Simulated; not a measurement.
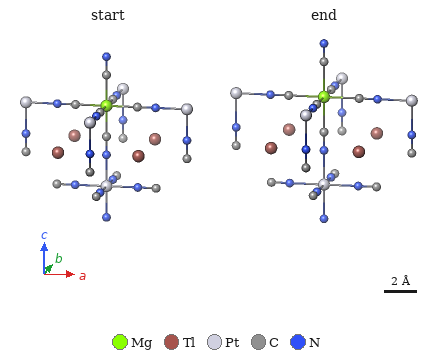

The structure of a crystal of MgTl2PtC6N6 (a generated structure, set up in Fm-3m) (coarse preliminary run) before (left) and after (right) a relaxation, at one scale.

The picture is a ball-and-stick view of the atoms within 5.8 Å of the atom that moves most (axes of the conventional cell (4 times the calculation's cell)), seen slightly off an axis. Lengths and directions refer to the drawn axes.

Theory: DFT PBE, scalar-relativistic, plane waves, PAW.

Input
```yaml
crystal:
  lattice:
    - [0.0, 5.1575, 5.1575]
    - [5.1575, 0.0, 5.1575]
    - [5.1575, 5.1575, 0.0]
  atoms:
    - { symbol: Mg, position: [0.0, 0.0, 0.0] }
    - { symbol: Tl, position: [0.25, 0.25, 0.25] }
    - { symbol: Tl, position: [0.75, 0.75, 0.75] }
    - { symbol: Pt, position: [0.5, 0.5, 0.5], spin: 1.0 }
    - { symbol: C, position: [0.80804653, 0.19195347, 0.19195347] }
    - { symbol: C, position: [0.19195347, 0.80804653, 0.19195347] }
    - { symbol: C, position: [0.19195347, 0.19195347, 0.80804653] }
    - { symbol: C, position: [0.19195347, 0.80804653, 0.80804653] }
    - { symbol: C, position: [0.80804653, 0.19195347, 0.80804653] }
    - { symbol: C, position: [0.80804653, 0.80804653, 0.19195347] }
    - { symbol: "N", position: [0.69461949, 0.30538051, 0.30538051] }
    - { symbol: "N", position: [0.30538051, 0.69461949, 0.30538051] }
    - { symbol: "N", position: [0.30538051, 0.30538051, 0.69461949] }
    - { symbol: "N", position: [0.30538051, 0.69461949, 0.69461949] }
    - { symbol: "N", position: [0.69461949, 0.30538051, 0.69461949] }
    - { symbol: "N", position: [0.69461949, 0.69461949, 0.30538051] }
basis:
  ecutwfc: 420
kpoints:
  mp_grid: { grid: [4, 4, 4] }
hamiltonian:
  xc: pbe
scf:
  occupations: { method: gaussian, width: 0.1 }
  lower_state_search: "off"
output:
  forces: true
  stress: true
  eigenvalues: true
  populations: true
magnetization:
  spin_polarized: true
relax:
  adjacent_minimum: "off"
  f_tol: 0.04
  max_steps: 70
  cell: { stress_tol: 0.4 }
```

Launched with:
```bash
dft run input.yaml --threads 1 --pin off --max-ram 2560MiB --backend cpu --events-out ev --progress --plain --runs-dir out
```

Question: Describe what moved and what it gained.

Answer: The largest moves relative to the cell, 0.099 Å, are those of C5, C6, C7, C8, C9 and C10. C10 goes along −c. By element the largest moves are C 0.099 Å, N 0.006 Å. Tl and Pt and Mg stay in place. The drawn cell changes as follows: a = b = c 10.315 → 11.253 Å (+9.1 %); the volume changes by +29.8 %. Among the contacts that change: Mg1–C10 1.980 → 2.259 Å, Pt4–N11 2.007 → 2.196 Å. The space group stays Fm-3m (No. 225). After 5 accepted moves (7 points after the start) the energy has fallen by 3.471 eV per cell of the calculation. The largest force component goes from 2.2 to 0.015 eV/Å. The pressure goes from 13.24 to 0.32 GPa. At 2 points the geometry stayed and the basis and grid were re-selected for the new cell (energy shift of 0.393 eV per cell of the calculation at most each time).

The PBE cell relaxation behind this (16 atoms in its input) took 1.7 min of wall time on one thread of Intel Xeon 6975P-C (Granite Rapids), with a peak memory of 0.9 GiB. The host was shared, so the time is rough. The program was a development build.
